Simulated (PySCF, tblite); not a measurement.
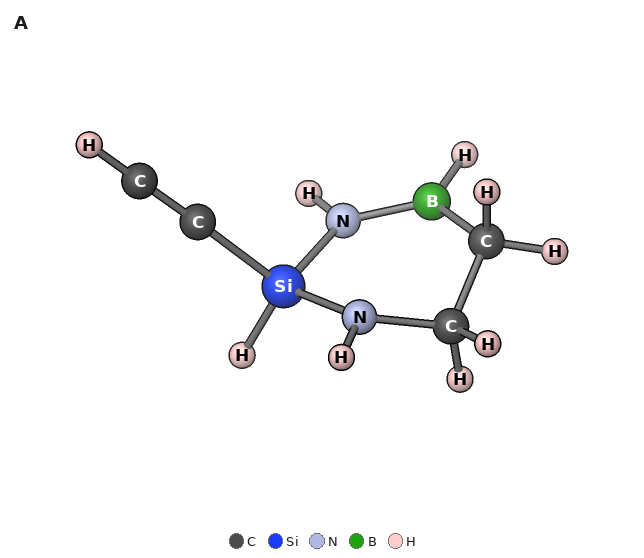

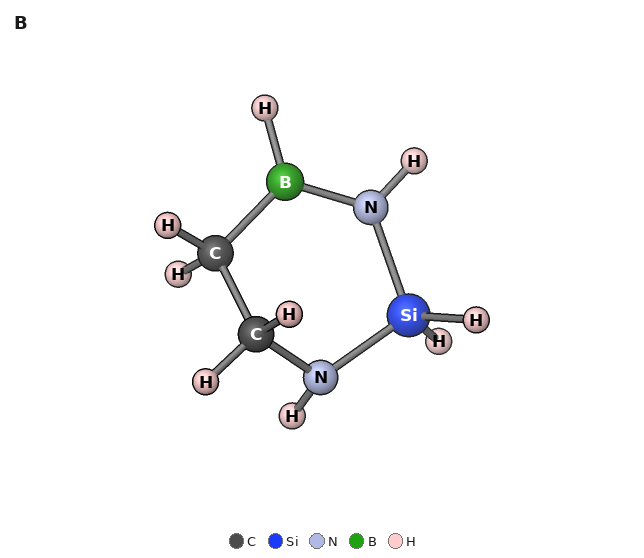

Two related species, optimised with GFN2-xTB; properties computed with PySCF 2.14.0. Both: charge 0, singlet.

**Identify both.**

A is C4H9BN2Si (C#C[Si@H]1NBCCN1), B is C2H9BN2Si (B1CCN[SiH2]N1).

Compare them. With B3LYP/def2-SVPD: dipole moment (D), HOMO–LUMO gap (eV), HOMO energy (Kohn–Sham orbital) (eV), lowest vertical singlet excitation (eV), mean static polarisability (bohr³). With PBE0/pcSseg-1: shielding of Si (ppm), Hirshfeld charge of Si (e), IAO charge of Si (e). With GFN2-xTB: mean Si–H length (Å), mean Si–N length (Å).

| quantity | A | B |
| --- | --- | --- |
| dipole moment (D) | 1.02 | 0.72 |
| HOMO–LUMO gap (eV) | 6.17 | 6.53 |
| HOMO energy (Kohn–Sham orbital) (eV) | −6.63 | −6.53 |
| lowest vertical singlet excitation (eV) | 5.23 | 5.55 |
| mean static polarisability (bohr³) | 96.1 | 75.3 |
| shielding of Si (ppm) | 402.9 | 389.3 |
| Hirshfeld charge of Si (e) | 0.44 | 0.41 |
| IAO charge of Si (e) | 1.17 | 1.02 |
| mean Si–H length (Å) | 1.477 | 1.466 |
| mean Si–N length (Å) | 1.729 | 1.734 |

Each is one conformer, and GFN2-xTB frequency runs at these geometries show minima.

The geometry is semi-empirical. Around B, Si such bond lengths and angles can be off by a tenth of an ångström or more and by several degrees, and values that hang on the shape move with them.

Wall times with 15 to 17 atoms in the input: PBE0/pcSseg-1 NMR shielding in PySCF (2 runs), 41 to 70 s each; TDDFT B3LYP/def2-SVPD in PySCF (2 runs), 49 s to 1.7 min each. They ran on one thread of Arm Neoverse N1. Each time covers all that its run computed. The hosts were shared, so the times are rough.
